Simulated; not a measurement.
# Band structure of 1T-HfO₂ monolayer in an electric field

1T-HfO₂ monolayer, a = 3.242 Å in the plane. A PBE calculation by the program (a plane-wave cutoff of 420 eV and 18 × 18 × 1 k-points). The field stands at right angles to the layer. Each panel has its zero at its own valence-band top.

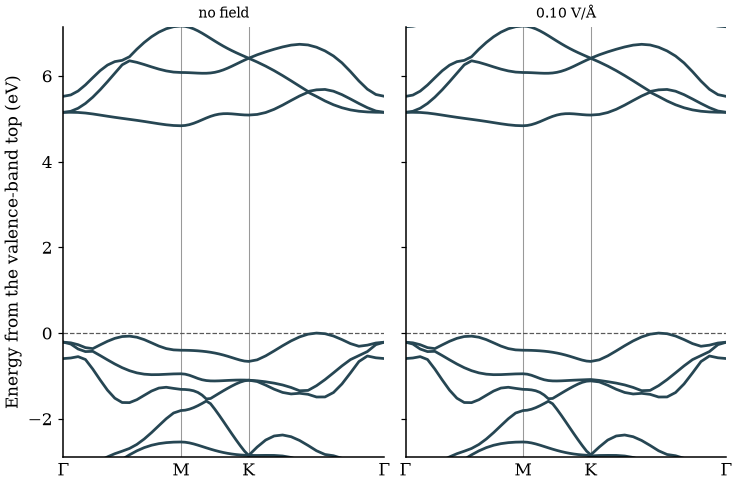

| field | gap on the path (eV) | smallest vertical gap (eV) | valence top | conduction bottom |
| --- | --- | --- | --- | --- |
| no field | 4.84 | 5.06 | between Γ and K (about 50 % of the way from Γ) | M |
| 0.10 V/Å | 4.84 | 5.06 | between Γ and K (about 50 % of the way from Γ) | M |

The gap on this path changes by less than 0.01 eV. PBE as a rule gives too small a gap, so the measured one is probably larger. Spin–orbit coupling is left out.

Wall times of the underlying runs (PBE-D3(BJ), HfO2, 3 atoms, k-mesh 18×18×1, cutoff 420 eV), all on 2 threads of Arm Neoverse V1, shared host:

| run | wall time |
| --- | --- |
| SCF, bands and DOS | 14 s |
| SCF and bands | 16 s |
